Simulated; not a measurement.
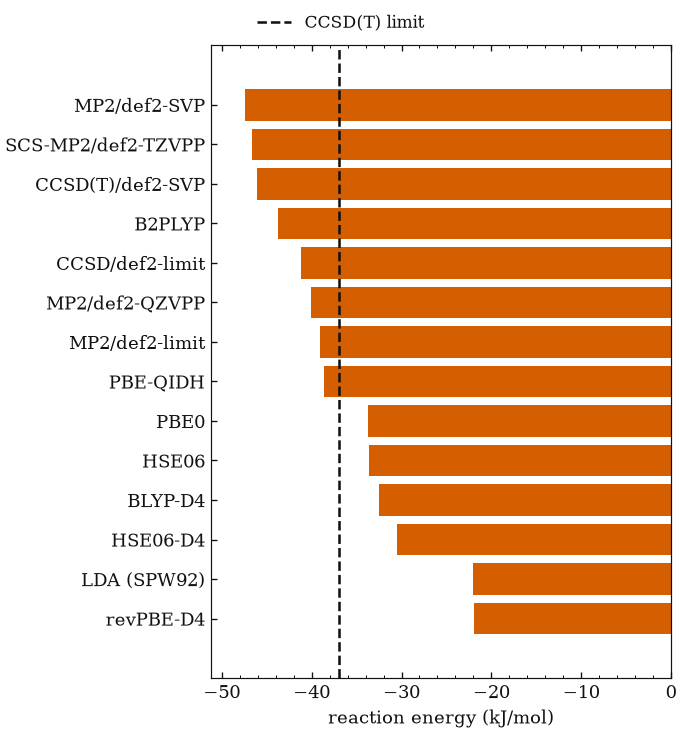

Electronic reaction energy of CH₆BFSi (B[SiH2]CF) + H₂ ([H][H]) → BH₃ (B) + CH₅FSi (FC[SiH3]) (SMILES in brackets) at several levels (functionals in def2-TZVPP unless a basis is named), isolated molecules at PBE0-D4 triple-zeta geometries, minima by their frequencies, no zero-point or thermal terms. The line is frozen-core CCSD(T) at the basis limit (MP2 extrapolated from triple and quadruple zeta, plus CCSD(T) less MP2 in a smaller set). B2PLYP and PBE-QIDH hold a correlation term that converges slowly with the basis, so part of the distance to the limit is basis error. No dispersion term is added to B2PLYP, PBE-QIDH, PBE0 and HSE06. The distance of MP2/def2-SVP, SCS-MP2/def2-TZVPP, CCSD(T)/def2-SVP and MP2/def2-QZVPP to the limit includes basis error.

> What do zero-point energy and temperature add?

Zero-point change 11.4 kJ/mol; at 298.15 K and 1 bar the CCSD(T) limit plus thermal terms gives an enthalpy of reaction of −29.7 and a free energy of −31.8 kJ/mol (harmonic PBE0-D4 modes, ideal gas).

> Which level comes closest to the line (CCSD(T) limit), and which misses most?

Closest PBE-QIDH (−38.7 kJ/mol), against −37.0 kJ/mol; farthest revPBE-D4 (−22.0 kJ/mol).

Known limits of this run: one conformer of each flexible molecule.
